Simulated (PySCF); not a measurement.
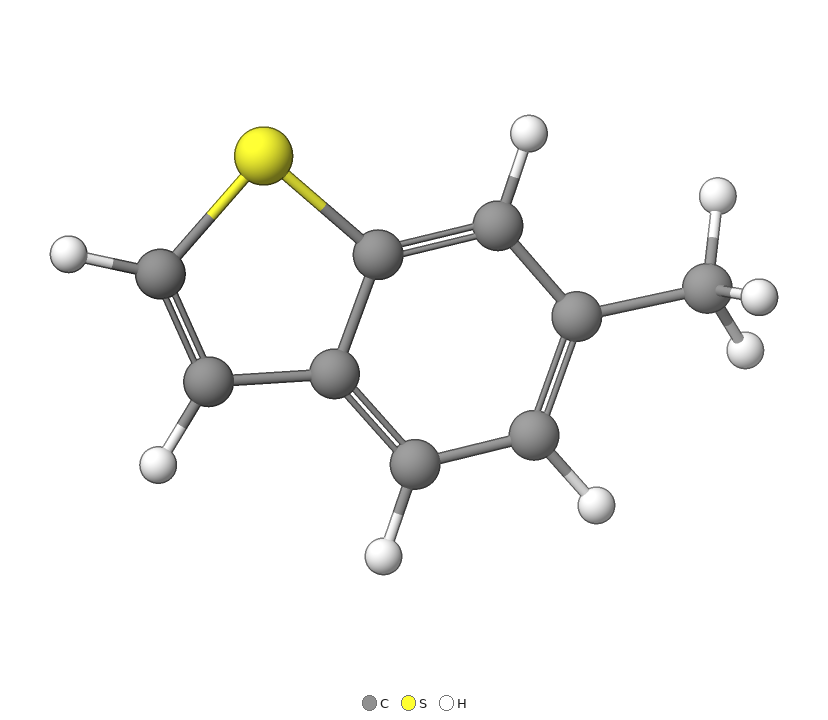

Computed geometry: GFN2-xTB optimisation. No frequency run is at hand to confirm it as a minimum. Properties computed with PBE0/pcSseg-1, gas phase (PySCF 2.14.0).

What does the calculation give?

The species is C9H8S (`Cc1ccc2ccsc2c1`).
- dipole moment: 0.70 D
- HOMO energy (Kohn–Sham orbital): −6.27 eV
- LUMO energy (Kohn–Sham orbital): −0.73 eV
- HOMO–LUMO gap: 5.54 eV

The PBE0/pcSseg-1 NMR shielding run behind this (18 atoms in its input) took 34 s (wall time) on one thread (processor not recorded).
